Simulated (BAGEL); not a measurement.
**UHF/cc-pVDZ (density fitting with qzvpp-jkfit) run of C3H7O (SMILES C[CH]OC)**

Aim: the vertical ionisation energy of C3H7O at UHF/cc-pVDZ (density fitting with qzvpp-jkfit), from 2 runs. 

The results are computed with BAGEL 1.2.2.

2 further runs of the same task are left out: 2 set aside as unsound or not needed. Runs told in other sessions of the task aren't counted.

## Step 1: Starting point

The species is C3H7O (11 atoms), meant as a doublet with charge 0. SMILES: `C[CH]OC`. The shape is that of a GFN2-xTB optimisation. This is one conformer, not always the lowest.

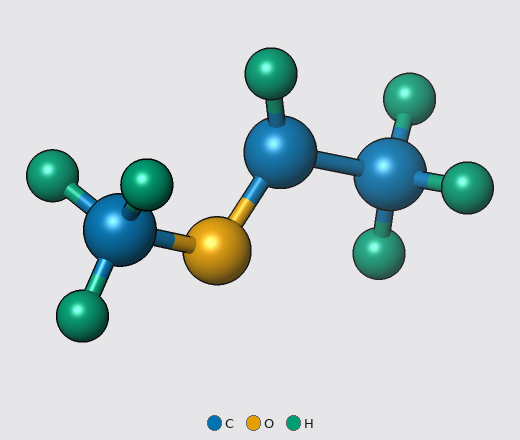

The structure, seen from a chosen angle (carbon blue, oxygen amber, hydrogen teal).

## Step 2: A single-point energy at UHF/cc-pVDZ (density fitting with qzvpp-jkfit)

hf.json reads:

```json
{ "bagel" : [

{
  "title" : "molecule",
  "basis" : "cc-pvdz.json",
  "df_basis" : "qzvpp-jkfit",
  "angstrom" : true,
  "geometry" : [
    { "atom" : "C", "xyz" : [      -1.465970,       1.094390,      -0.183080 ] },
    { "atom" : "C", "xyz" : [      -0.546870,      -0.009760,       0.175450 ] },
    { "atom" : "O", "xyz" : [       0.662680,      -0.026290,      -0.475940 ] },
    { "atom" : "C", "xyz" : [       1.575970,      -0.993290,      -0.037910 ] },
    { "atom" : "H", "xyz" : [      -1.314070,       1.366000,      -1.224700 ] },
    { "atom" : "H", "xyz" : [      -2.500130,       0.786330,      -0.035600 ] },
    { "atom" : "H", "xyz" : [      -1.298790,       1.991910,       0.426630 ] },
    { "atom" : "H", "xyz" : [      -0.592250,      -0.475600,       1.148920 ] },
    { "atom" : "H", "xyz" : [       1.789880,      -0.884470,       1.031950 ] },
    { "atom" : "H", "xyz" : [       1.198630,      -2.006930,      -0.217210 ] },
    { "atom" : "H", "xyz" : [       2.490910,      -0.842280,      -0.608510 ] }
  ]
},

{ "title" : "uhf", "nopen" : 1 },

{ "title" : "print", "file" : "orbitals.molden", "orbitals" : true }

]}
```

The basis set cc-pVDZ is read from a file made from the Basis Set Exchange's data (not shown).

Started as:

```bash
$ BAGEL_NUM_THREADS=1 BAGEL hf.json > hf.out
```

Output:

```text
* using 1 threads per process

  ===============================================================
  ===============================================================

  *** Geometry ***

  { "atom" : "C", "xyz" : [     -2.770282,      2.068097,     -0.345971 ] },
  { "atom" : "C", "xyz" : [     -1.033435,     -0.018444,      0.331552 ] },
  { "atom" : "O", "xyz" : [      1.252284,     -0.049681,     -0.899396 ] },
  { "atom" : "C", "xyz" : [      2.978152,     -1.877046,     -0.071640 ] },
  { "atom" : "H", "xyz" : [     -2.483232,      2.581366,     -2.314348 ] },
  { "atom" : "H", "xyz" : [     -4.724561,      1.485948,     -0.067274 ] },
  { "atom" : "H", "xyz" : [     -2.454357,      3.764164,      0.806214 ] },
  { "atom" : "H", "xyz" : [     -1.119190,     -0.898754,      2.171144 ] },
  { "atom" : "H", "xyz" : [      3.382383,     -1.671406,      1.950103 ] },
  { "atom" : "H", "xyz" : [      2.265082,     -3.792548,     -0.410467 ] },
  { "atom" : "H", "xyz" : [      4.707138,     -1.591679,     -1.149917 ] },

  Number of auxiliary basis functions:      428

  Since a DF basis is specified, we compute 2- and 3-index integrals:
    o Being stored without compression. Storage requirement is 0.028 GB

  Number of basis functions:       91
  Number of electrons      :       33

    * METHOD: MOLECULE                             0.21

  *** Open-shell HF ***

  === Nuclear Repulsion ===
   125.2760082523

      * DIIS with orbital gradients will be used.

  === UHF iteration (cc-pvdz.json) ===
      0       -192.32822662          0.02627585           0.10
      1       -192.46167207          0.01298724           0.10
      2       -192.48326095          0.00671583           0.10
      3       -192.49237601          0.00147161           0.10
      4       -192.49304402          0.00045447           0.09
      5       -192.49315377          0.00013476           0.10
      6       -192.49319742          0.00004026           0.10
      7       -192.49320344          0.00001752           0.09
      8       -192.49320477          0.00000832           0.10
      9       -192.49320529          0.00000296           0.09
     10       -192.49320536          0.00000140           0.09
     11       -192.49320537          0.00000067           0.09
     12       -192.49320538          0.00000023           0.10
     13       -192.49320538          0.00000008           0.09
     14       -192.49320538          0.00000003           0.09
     15       -192.49320538          0.00000002           0.09
     16       -192.49320538          0.00000001           0.10
    * SCF iteration converged.

    * S^2 (UHF) is 0.7613

    * Permanent dipole moment:
           (   -0.060744,     0.266209,    -0.405443) a.u.

    * METHOD: UHF                                  1.76

    * METHOD: PRINT                                0.02

  ===============================================================
```

Run time: 2.1 s. Hardware: 1 thread of Arm Neoverse V1, shared host; peak memory 0.11 GiB.

## Step 3: The singlet cation at the same level

calc.json reads:

```json
{ "bagel" : [

{
  "title" : "molecule",
  "basis" : "cc-pvdz.json",
  "df_basis" : "qzvpp-jkfit",
  "angstrom" : "true",
  "geometry" : [
    { "atom" : "C", "xyz" : [      -1.465970,       1.094390,      -0.183080 ] },
    { "atom" : "C", "xyz" : [      -0.546870,      -0.009760,       0.175450 ] },
    { "atom" : "O", "xyz" : [       0.662680,      -0.026290,      -0.475940 ] },
    { "atom" : "C", "xyz" : [       1.575970,      -0.993290,      -0.037910 ] },
    { "atom" : "H", "xyz" : [      -1.314070,       1.366000,      -1.224700 ] },
    { "atom" : "H", "xyz" : [      -2.500130,       0.786330,      -0.035600 ] },
    { "atom" : "H", "xyz" : [      -1.298790,       1.991910,       0.426630 ] },
    { "atom" : "H", "xyz" : [      -0.592250,      -0.475600,       1.148920 ] },
    { "atom" : "H", "xyz" : [       1.789880,      -0.884470,       1.031950 ] },
    { "atom" : "H", "xyz" : [       1.198630,      -2.006930,      -0.217210 ] },
    { "atom" : "H", "xyz" : [       2.490910,      -0.842280,      -0.608510 ] }
  ]
},

{
  "title" : "hf",
  "charge" : 1
},

{
  "title" : "print",
  "file" : "orbitals.molden",
  "orbitals" : "true"
}

]}
```

The basis set cc-pVDZ is read from a file made from the Basis Set Exchange's data (not shown).

Started as:

```bash
$ BAGEL_NUM_THREADS=1 BAGEL calc.json > calc.out
```

Output:

```text
* using 1 threads per process

  ===============================================================
  ===============================================================

  *** Geometry ***

  { "atom" : "C", "xyz" : [     -2.770282,      2.068097,     -0.345971 ] },
  { "atom" : "C", "xyz" : [     -1.033435,     -0.018444,      0.331552 ] },
  { "atom" : "O", "xyz" : [      1.252284,     -0.049681,     -0.899396 ] },
  { "atom" : "C", "xyz" : [      2.978152,     -1.877046,     -0.071640 ] },
  { "atom" : "H", "xyz" : [     -2.483232,      2.581366,     -2.314348 ] },
  { "atom" : "H", "xyz" : [     -4.724561,      1.485948,     -0.067274 ] },
  { "atom" : "H", "xyz" : [     -2.454357,      3.764164,      0.806214 ] },
  { "atom" : "H", "xyz" : [     -1.119190,     -0.898754,      2.171144 ] },
  { "atom" : "H", "xyz" : [      3.382383,     -1.671406,      1.950103 ] },
  { "atom" : "H", "xyz" : [      2.265082,     -3.792548,     -0.410467 ] },
  { "atom" : "H", "xyz" : [      4.707138,     -1.591679,     -1.149917 ] },

  Number of auxiliary basis functions:      428

  Since a DF basis is specified, we compute 2- and 3-index integrals:
    o Being stored without compression. Storage requirement is 0.028 GB

  Number of basis functions:       91
  Number of electrons      :       33

    * METHOD: MOLECULE                             0.21

  *** RHF ***

  === Nuclear Repulsion ===
   125.2760082523

      * DIIS with orbital gradients will be used.

  === RHF iteration (cc-pvdz.json) ===
      0       -192.08745556          0.01362612           0.05
      1       -192.20506431          0.00848501           0.04
      2       -192.24360431          0.00211366           0.05
      3       -192.24733349          0.00069686           0.05
      4       -192.24769708          0.00015535           0.05
      5       -192.24772815          0.00004670           0.05
      6       -192.24773169          0.00001585           0.04
      7       -192.24773210          0.00000619           0.04
      8       -192.24773220          0.00000259           0.04
      9       -192.24773222          0.00000088           0.05
     10       -192.24773223          0.00000029           0.05
     11       -192.24773223          0.00000012           0.05
     12       -192.24773223          0.00000004           0.05
     13       -192.24773223          0.00000002           0.05
     14       -192.24773223          0.00000001           0.05
    * SCF iteration converged.

    * Permanent dipole moment:
           (    0.700411,     0.231012,    -0.741063) a.u.

    * METHOD: HF                                   0.82

    * METHOD: PRINT                                0.02

  ===============================================================
```

Run time: 1.2 s. Hardware: 1 thread of Arm Neoverse V1, shared host; peak memory 0.11 GiB.

## Step 4: Results

Level: UHF/cc-pVDZ (density fitting with qzvpp-jkfit).

```
                                          quantity          value
                       doublet C3H7O: total energy  -192.49321 Eh
                      doublet C3H7O: dipole moment         1.24 D
                               doublet C3H7O: ⟨S²⟩          0.761
                      singlet cation: total energy  -192.24773 Eh
                       singlet cation: HOMO energy      -19.02 eV
                       singlet cation: LUMO energy       -5.00 eV
                     singlet cation: HOMO–LUMO gap       14.02 eV
vertical ionisation energy (to the singlet cation)       6.680 eV
```

The vertical ionisation energy comes to 6.68 eV (644 kJ/mol).
